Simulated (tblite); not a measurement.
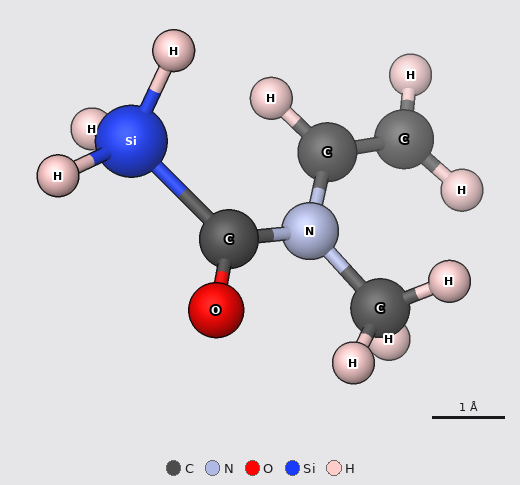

*The structure (ball-and-stick view, seen at a tilt).*

Relaxed scan of C$_{4}$H$_{9}$NOSi

The run: relaxed scan of C$_{4}$H$_{9}$NOSi, SMILES C=CN(C)C(=O)[SiH3]. Method and program: GFN2-xTB relaxed scan under a harmonic restraint, gas phase (tblite 0.8.0).

## Input file
```
{"job": {"xc": "GFN2-xTB", "basis": "xTB", "coordinate": [["t", [0, 1, 2, 3], 0.25], ["t", [0, 1, 2, 4], 0.25], ["t", [9, 1, 2, 3], 0.25], ["t", [9, 1, 2, 4], 0.25]], "kind": "drive"}, "charge": 0, "multiplicity": 1}
C      1.997101     1.204363    -0.251793
C      0.717254     0.852057    -0.244398
N      0.230546    -0.433387    -0.106476
C      1.173419    -1.523380     0.045428
C     -1.108243    -0.716049    -0.107695
O     -1.499085    -1.867882     0.016484
Si    -2.444011     0.651611    -0.301026
H      2.806602     0.505550    -0.148343
H      2.270034     2.237046    -0.365820
H     -0.054366     1.601659    -0.352661
H      0.596991    -2.442987     0.136684
H      1.777563    -1.380876     0.942661
H      1.825075    -1.586223    -0.827298
H     -2.315182     1.611625     0.799581
H     -3.725424    -0.037126    -0.252415
H     -2.255873     1.332942    -1.585574
```

The first line tells a small driver script what to run in tblite; the rest is the geometry in Å.

Launched with:
```bash
OMP_NUM_THREADS=1 python <driver script> task.json out
```

## What the program printed
```
point  coordinate     E/eV
  0    104.500     -594.47902
  1    119.300     -594.42981
  2    134.100     -594.34656
  3    149.300     -594.26578
  4    164.700     -594.21489
  5    180.100     -594.21014
  6    195.400     -594.24338
  7    210.400     -594.30436
  8    225.200     -594.34800
  9    239.800     -594.35631
 10    254.500     -594.32197
 11    269.800     -594.28234
```

## Summary

| quantity | value |
| --- | --- |
| outcome | converged |
| hardware | 1 CPU thread, shared host |
| wall time | 3.4 s |
| peak memory | 0.19 GiB |

Hardware used: one thread of AMD EPYC 7R13. The machine was shared with other jobs.
